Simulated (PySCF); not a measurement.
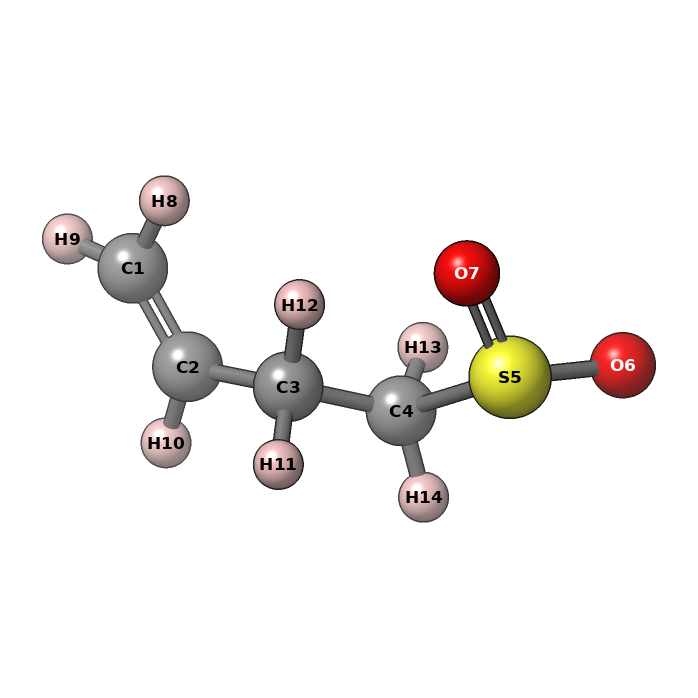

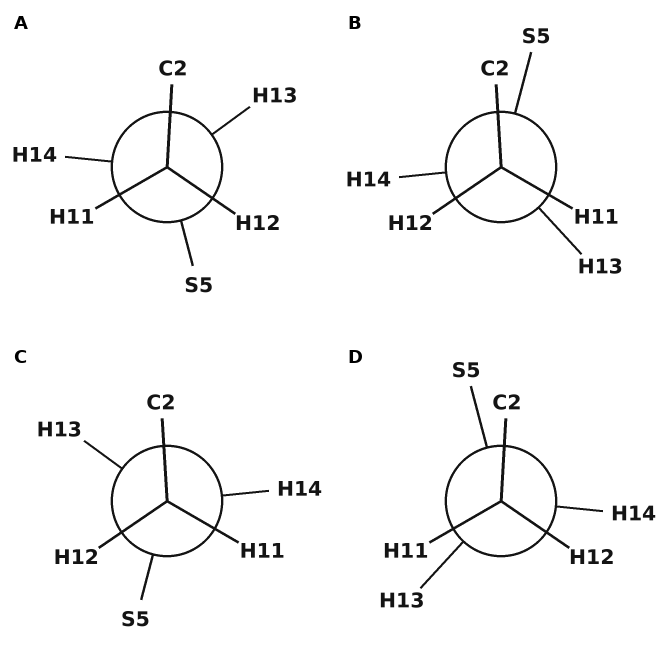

Depth is shown by fading: the farther an atom, the more it takes the colour of the background. Bonds that would overlap in a projection are set slightly apart. State: charge −1, singlet. Geometry: a frame of a GFN2-xTB molecular-dynamics simulation, not a minimum.

**Which Newman projection shows the view along C3–C4, with C3 in front?**

A. The torsion angle C2–C3–C4–S5 is 162°, antiperiplanar (anti).

The PBE0/pcSseg-1 NMR shielding run behind this (14 atoms in its input) took 49 s of wall time on one thread (processor not recorded).
